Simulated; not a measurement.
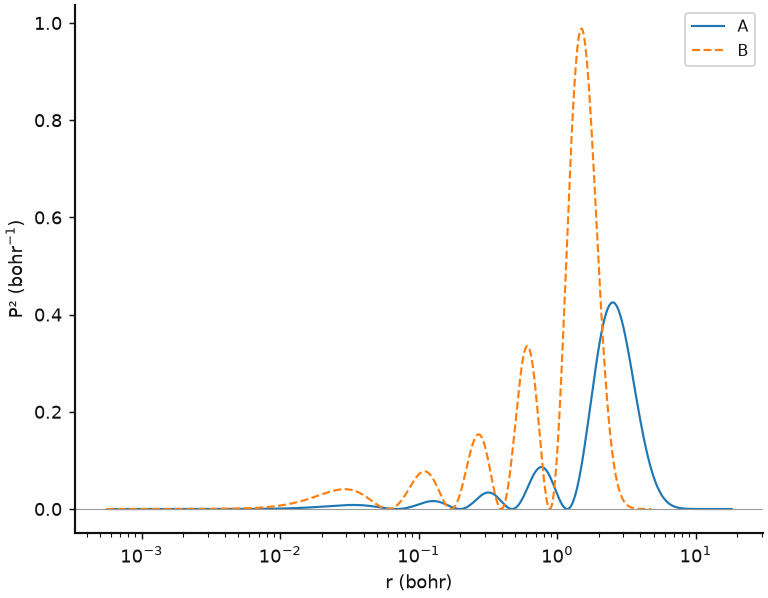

Two nuclei with the same 81 electrons, [Xe] 4f14 5d10 6s2 6p1 (high spin), were computed: Pa¹⁰⁺; Pb⁺. Level of theory: scalar-relativistic Kohn-Sham, PBE, spin-polarised, spherical densities, finite nucleus. Computed with the in-house radial solver.

The plot shows P² of the 6p up orbital in both runs (large components where relativistic).

> Assign A and B.

A is Pb⁺ (⟨r⟩ = 3.00 bohr, eigenvalue −10.2 eV); B is Pa¹⁰⁺ (⟨r⟩ = 1.56 bohr, eigenvalue −138.1 eV). The larger nuclear charge pulls the orbital in.

Of two timed runs behind this, the shorter took 0.46 s of wall time and the longer 0.47 s, on one thread (processor not recorded).
